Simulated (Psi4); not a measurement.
# Interaction calculation of Na2H2S2 (part 1 of 2)

System: Na2H2S2.
Method: PBE0/def2-SVP, RKS (Psi4 1.11).

The geometry comes from this level: GFN2-xTB.

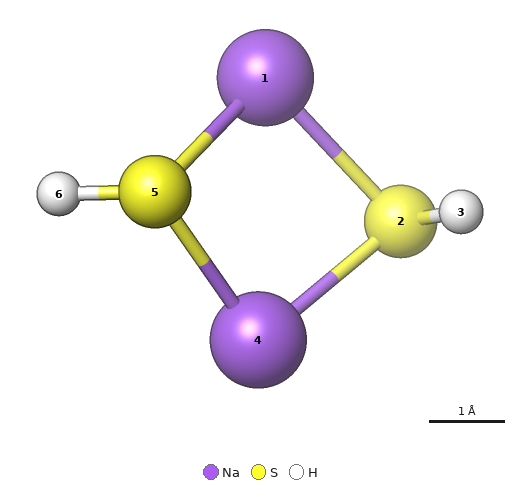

Fig. 1: The input geometry (ball-and-stick view, seen at a tilt; atoms are numbered from 1 in the order of the input). Sticks mark near contacts. Bond lengths as drawn: H–S 1.32 Å and Na–S 2.67 to 2.72 Å.

### Input file (calc.dat)
```
memory 1.6 GB

molecule molecule1 {
  0 1
  Na     1.169980     1.188320     0.675030
  S      1.284520    -0.081950    -1.721650
  H      1.893990    -1.193200    -1.337820
  --
  0 1
  Na    -1.268250    -0.719970    -1.046550
  S     -1.064050    -0.007260     1.520740
  H     -2.016190     0.814060     1.910250
  symmetry c1
  no_reorient
  no_com
}

set basis def2-SVP

energy("pbe0", bsse_type='nocp')
print_variables()
```

Run on 1 thread of AMD EPYC (Zen 3), 24 GiB of memory available, shared host.

Launch command:
```bash
psi4 -i calc.dat -o calc.out -n 1
```

### The program's output
```
Psi4 1.11 release

  //>>>>>>>>>>>>>>>>>>>>>>>>>>>>>>>>>>>//
  //   ManyBody Setup: N-Body Levels 2 //
  //<<<<<<<<<<<<<<<<<<<<<<<<<<<<<<<<<<<//

    Model chemistry "(auto)" (§A):          3
        Number of 1-body computations:      2 (nocp: 2, cp: 0, vmfc_compute: 0)
        Number of 2-body computations:      1 (nocp: 1, cp: 0, vmfc_compute: 0)

    -----------------------------------------------------------------------
                               Psi4 1.11 release

    h
    h
    h

    -----------------------------------------------------------------------

    Memory:     1.5 GiB
    Threads:    1
                ecpint, einsums, f̶o̶r̶t̶e̶, gauxc, gcp, g̶d̶m̶a̶, geometric, g̶p̶u̶_̶d̶f̶c̶c̶,
                i̶n̶t̶e̶g̶r̶a̶t̶o̶r̶x̶x̶, i̶p̶i̶, libefp, m̶d̶i̶, m̶p̶2̶d̶, m̶r̶c̶c̶, ooo,
                o̶p̶e̶n̶f̶e̶r̶m̶i̶o̶n̶p̶s̶i̶4̶, pcmsolver, p̶s̶i̶4̶f̶o̶c̶k̶c̶i̶, p̶s̶i̶x̶a̶s̶,
                p̶y̶e̶i̶n̶s̶u̶m̶s̶, r̶e̶s̶p̶, s̶i̶m̶i̶n̶t̶, s̶n̶s̶m̶p̶2̶,
                v̶2̶r̶d̶m̶_̶c̶a̶s̶s̶c̶f̶

   => Loading Basis Set <=

    Name: DEF2-SVP
    Role: ORBITAL
    Keyword: BASIS

         ---------------------------------------------------------
                                   SCF
                              RKS Reference
                        1 Threads,   1525 MiB Core
         ---------------------------------------------------------

  ==> Geometry <==

    Molecular point group: c1
    Full point group: C1

    Geometry (in Bohr), charge = 0, multiplicity = 1:

       Center              X                  Y                   Z               Mass
    ------------   -----------------  -----------------  -----------------  -----------------
         NA           2.210941772263     2.245599349404     1.275621826468    22.989769282000
         S            2.427391002673    -0.154863055981    -3.253446983894    31.972071174400
         H            3.579122384356    -2.254821212896    -2.528113405160     1.007825032230

  Running in c1 symmetry.

  Rotational constants: A =      0.22301  B =      0.10871  C =      0.07415 [cm^-1]
  Rotational constants: A =   6685.75050  B =   3259.11394  C =   2222.99399 [MHz]
  Nuclear repulsion =   42.517013518282610

  Charge       = 0
  Multiplicity = 1
  Electrons    = 28
  Nalpha       = 14
  Nbeta        = 14

  ==> Algorithm <==

  SCF Algorithm Type is DF.
  DIIS enabled.
  MOM disabled.
  Fractional occupation disabled.
  Guess Type is SAD.
  Energy threshold   = 1.00e-06
  Density threshold  = 1.00e-06
  Integral threshold = 1.00e-12

  ==> Primary Basis <==

  Basis Set: DEF2-SVP
    Blend: DEF2-SVP
    Number of shells: 18
    Number of basis functions: 38
    Number of Cartesian functions: 40
    Spherical Harmonics?: true
    Max angular momentum: 2

  ==> DFT Potential <==

   => LibXC <=

    Version 7.1.2

   => Composite Functional: PBE0 <=

    PBE0 Hyb-GGA Exchange-Correlation Functional

    Deriv               =              1
    GGA                 =           TRUE
    Meta                =          FALSE

    Exchange Hybrid     =           TRUE
    MP2 Hybrid          =          FALSE

   => Exchange Functionals <=

    0.7500   Perdew, Burke & Ernzerhof

   => Exact (HF) Exchange <=

    0.2500               HF

   => Correlation Functionals <=

    1.0000   Perdew, Burke & Ernzerhof

   => LibXC Density Thresholds  <==

    XC_HYB_GGA_XC_PBEH:  1.00E-15

   => Molecular Quadrature <=

    Radial Scheme          =       TREUTLER
    Pruning Scheme         =           NONE
    Nuclear Scheme         =       TREUTLER

    Blocking Scheme        =         OCTREE
    BS radius alpha        =              1
    Pruning alpha          =              1
    Radial Points          =             75
    Spherical Points       =            302
    Total Points           =          65125
    Total Blocks           =            572
    Max Points             =            256
    Max Functions          =             37
    Weights Tolerance      =       1.00E-15

   => Loading Basis Set <=

    Name: (DEF2-SVP AUX)
    Role: JKFIT
    Keyword: DF_BASIS_SCF

  ==> Integral Setup <==

  DFHelper Memory: AOs need 0.004 GiB; user supplied 1.056 GiB.
  SCF_SUBTYPE=INCORE selected. In-core MEM_DF algorithm will be used.
  Using in-core AOs.

  ==> MemDFJK: Density-Fitted J/K Matrices <==

    J tasked:                   Yes
    K tasked:                   Yes
    wK tasked:                   No
    Memory [MiB]:              1081
    Algorithm:                 Core
    Schwarz Cutoff:           1E-12
    Mask sparsity (%):       0.6925
    Fitting Condition:        1E-10

   => Auxiliary Basis Set <=

  Basis Set: (DEF2-SVP AUX)
    Blend: DEF2-UNIVERSAL-JKFIT
    Number of shells: 78
    Number of basis functions: 258
    Number of Cartesian functions: 312
    Spherical Harmonics?: true
    Max angular momentum: 4

  Cached 100.0% of DFT collocation blocks in 0.061 [GiB].

  Minimum eigenvalue in the overlap matrix is 3.4356234685E-02.
  Reciprocal condition number of the overlap matrix is 9.5049901364E-03.
    Using symmetric orthogonalization.

  ==> Pre-Iterations <==

  SCF Guess: Superposition of Atomic Densities via on-the-fly atomic UHF (no occupation information).

   -------------------------
    Irrep   Nso     Nmo
   -------------------------
     A         38      38
   -------------------------
    Total      38      38
   -------------------------

  ==> Iterations <==

                           Total Energy        Delta E     RMS |[F,P]|

   @DF-RKS iter SAD:  -560.35030559838287   -5.60350e+02   0.00000e+00
   @DF-RKS iter   1:  -560.57745819383820   -2.27153e-01   9.91318e-03 ADIIS/DIIS
   @DF-RKS iter   2:  -560.12739937319941    4.50059e-01   1.96923e-02 ADIIS/DIIS
   @DF-RKS iter   3:  -560.68073400660001   -5.53335e-01   1.11249e-03 ADIIS/DIIS
   @DF-RKS iter   4:  -560.68308756882561   -2.35356e-03   5.72592e-04 ADIIS/DIIS
   @DF-RKS iter   5:  -560.68340581570544   -3.18247e-04   1.71635e-04 ADIIS/DIIS
   @DF-RKS iter   6:  -560.68343394955673   -2.81339e-05   3.27044e-05 DIIS
   @DF-RKS iter   7:  -560.68343501236768   -1.06281e-06   9.56848e-06 DIIS
   @DF-RKS iter   8:  -560.68343511110140   -9.87337e-08   9.57854e-07 DIIS
  Energy and wave function converged.

  ==> Post-Iterations <==

   Electrons on quadrature grid:
      Ntotal   =   28.0000051106 ; deviation = 5.111e-06

    Orbital Energies [Eh]
    ---------------------

    Doubly Occupied:

       1A    -88.895893     2A    -38.596627     3A     -7.894054
       4A     -5.836417     5A     -5.831492     6A     -5.828636
       7A     -2.291990     8A     -1.205587     9A     -1.205109
      10A     -1.202392    11A     -0.621868    12A     -0.315366
      13A     -0.193094    14A     -0.173041

    Virtual:

      15A     -0.063266    16A      0.015876    17A      0.021107
      18A      0.051823    19A      0.083828    20A      0.142809
      21A      0.248502    22A      0.255961    23A      0.259673
      24A      0.265646    25A      0.340644    26A      0.494519
      27A      0.591130    28A      0.738627    29A      0.765859
      30A      0.804718    31A      0.808438    32A      0.880238
      33A      0.882409    34A      0.964498    35A      1.149276
      36A      1.657875    37A      1.660219    38A      2.322589

    Final Occupation by Irrep:
              A
    DOCC [    14 ]
    NA   [    14 ]
    NB   [    14 ]

  @DF-RKS Final Energy:  -560.68343511110140

   => Energetics <=

    Nuclear Repulsion Energy =             42.5170135182826101
    One-Electron Energy =                -864.6518850435381864
    Two-Electron Energy =                 291.8954612549412673
    DFT Exchange-Correlation Energy =     -30.4440248407871366
    Empirical Dispersion Energy =           0.0000000000000000
    VV10 Nonlocal Energy =                  0.0000000000000000
    Total Energy =                       -560.6834351111014030

Computation Completed

Properties will be evaluated at   0.000000,   0.000000,   0.000000 [a0]

Properties computed using the SCF density matrix

 Multipole Moments:

 ------------------------------------------------------------------------------------
     Multipole            Electronic (a.u.)      Nuclear  (a.u.)        Total (a.u.)
 ------------------------------------------------------------------------------------

 L = 1.  Multiply by 2.5417464519 to convert [e a0] to [Debye]
 Dipole X            :        -66.7923804           66.7377379           -0.0546424
 Dipole Y            :        -18.5508285           19.9689627            1.4181342
 Dipole Z            :         43.5837688          -40.5514251            3.0323438
 Magnitude           :                                                    3.3480142

 ------------------------------------------------------------------------------------

	total time  =          1 seconds =       0.02 minutes

    Psi4 run time: 0:00:01.58

    -----------------------------------------------------------------------
                               Psi4 1.11 release

    h
    h
    h

    -----------------------------------------------------------------------

    Memory:     1.5 GiB
    Threads:    1
                ecpint, einsums, f̶o̶r̶t̶e̶, gauxc, gcp, g̶d̶m̶a̶, geometric, g̶p̶u̶_̶d̶f̶c̶c̶,
                i̶n̶t̶e̶g̶r̶a̶t̶o̶r̶x̶x̶, i̶p̶i̶, libefp, m̶d̶i̶, m̶p̶2̶d̶, m̶r̶c̶c̶, ooo,
                o̶p̶e̶n̶f̶e̶r̶m̶i̶o̶n̶p̶s̶i̶4̶, pcmsolver, p̶s̶i̶4̶f̶o̶c̶k̶c̶i̶, p̶s̶i̶x̶a̶s̶,
                p̶y̶e̶i̶n̶s̶u̶m̶s̶, r̶e̶s̶p̶, s̶i̶m̶i̶n̶t̶, s̶n̶s̶m̶p̶2̶,
                v̶2̶r̶d̶m̶_̶c̶a̶s̶s̶c̶f̶

  ==> Geometry <==

    Molecular point group: c1
    Full point group: C1

    Geometry (in Bohr), charge = 0, multiplicity = 1:

       Center              X                  Y                   Z               Mass
    ------------   -----------------  -----------------  -----------------  -----------------
         NA          -2.396645158612    -1.360546118546    -1.977692876598    22.989769282000
         S           -2.010763083793    -0.013719411671     2.873782108029    31.972071174400
         H           -3.810046916887     1.538350449690     3.609849331156     1.007825032230

  Running in c1 symmetry.

  Rotational constants: A =      0.22740  B =      0.14115  C =      0.08791 [cm^-1]
  Rotational constants: A =   6817.34067  B =   4231.58911  C =   2635.55217 [MHz]
  Nuclear repulsion =   42.990366667970157

  Charge       = 0
  Multiplicity = 1
  Electrons    = 28
  Nalpha       = 14
  Nbeta        = 14

   => Molecular Quadrature <=

    Radial Scheme          =       TREUTLER
    Pruning Scheme         =           NONE
    Nuclear Scheme         =       TREUTLER

    Blocking Scheme        =         OCTREE
    BS radius alpha        =              1
    Pruning alpha          =              1
    Radial Points          =             75
    Spherical Points       =            302
    Total Points           =          65174
    Total Blocks           =            568
    Max Points             =            256
    Max Functions          =             38
    Weights Tolerance      =       1.00E-15

  ==> Integral Setup <==

  DFHelper Memory: AOs need 0.004 GiB; user supplied 1.057 GiB.
  SCF_SUBTYPE=INCORE selected. In-core MEM_DF algorithm will be used.
  Using in-core AOs.

  ==> MemDFJK: Density-Fitted J/K Matrices <==
```

The Psi4 run behind this (6 atoms in its input) took 9.3 s of wall time on one thread of AMD EPYC 7B13 (Zen 3). The machine was shared, so the time is rough.
